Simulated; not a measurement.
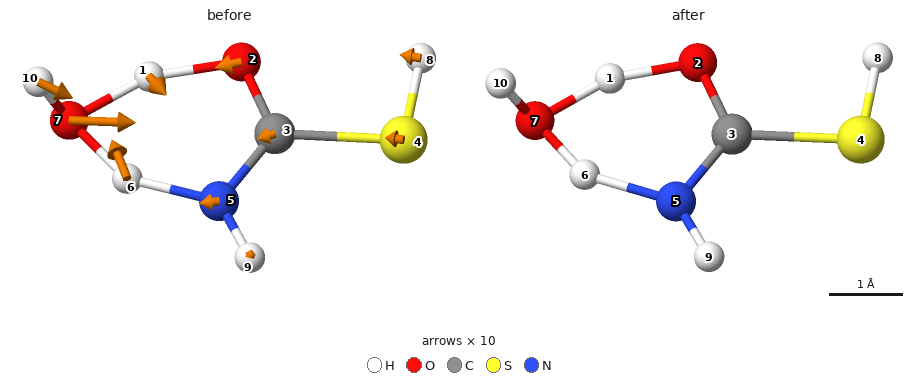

The structure of CH5NO2S (coarse preliminary run) before (left) and after (right) a saddle-point search, at one scale. The orange arrows give the displacements, 10 times their true length.

The picture is a ball-and-stick view, seen at a tilt.

The reaction that was planned forms N5–H6, H1–O7 and breaks H1–O2, H6–O7 (atoms numbered from 1 in input order).

Computed with RKS PBE0-D4/def2-SVP.

Input file:
```yaml
crystal:
  periodic: [false, false, false]
  atoms:
    - {symbol: H, position_ang: [-1.311412, 0.336571, 0.332084]}
    - {symbol: O, position_ang: [-0.271367, 0.434672, 1.070126]}
    - {symbol: C, position_ang: [0.688945, 0.104688, 0.308435]}
    - {symbol: S, position_ang: [2.334355, 0.152067, 0.989690]}
    - {symbol: N, position_ang: [0.511642, -0.265327, -0.930779]}
    - {symbol: H, position_ang: [-0.807083, -0.186448, -1.168595]}
    - {symbol: O, position_ang: [-1.973739, 0.085552, -0.729284]}
    - {symbol: H, position_ang: [1.916972, 0.597075, 2.192724]}
    - {symbol: H, position_ang: [1.316912, -0.495858, -1.499699]}
    - {symbol: H, position_ang: [-2.405225, -0.762990, -0.564802]}
basis:
  gaussian: {orbitals: def2-SVP}
hamiltonian: {xc: pbe0, dispersion: d4}
saddle:
  f_tol: 0.04
  max_steps: 70
  order_check: false
  mode_guess:
    - [-1.3322, -0.2734, -1.4088]
    - [0.8131, 0.0767, 0.5770]
    - [0.0000, 0.0000, 0.0000]
    - [0.0000, 0.0000, 0.0000]
    - [-0.9824, 0.0588, -0.1772]
    - [1.8968, -0.2719, -0.1671]
    - [-0.3953, 0.4099, 1.1761]
    - [0.0000, 0.0000, 0.0000]
    - [0.0000, 0.0000, 0.0000]
    - [0.0000, 0.0000, 0.0000]
```

What changed between the two?

The search converged after 9 steps with a largest force component of 0.0013 eV/Å and a curvature of −8.80 eV/Å² along the mode that it followed. The atom that moves furthest after the best rigid fit is O7 (0.093 Å). Largest moves by element: O 0.093 Å, H 0.069 Å, N 0.028 Å, S 0.027 Å, C 0.027 Å. Some distances before and after: H6–O7 1.276 → 1.146 Å, H1–O7 1.276 → 1.204 Å, H1–O2 1.279 → 1.222 Å, N5–H6 1.342 → 1.362 Å. Bond angles that change, for instance: H1–O7–H6 81.6° → 84.3°, H1–O7–H10 105.2° → 107.6°, C3–N5–H9 119.3° → 117.3°.

The run behind this (10 atoms in its input) needed 43 s (wall time) on 4 threads (processor not recorded). The program was a development build.
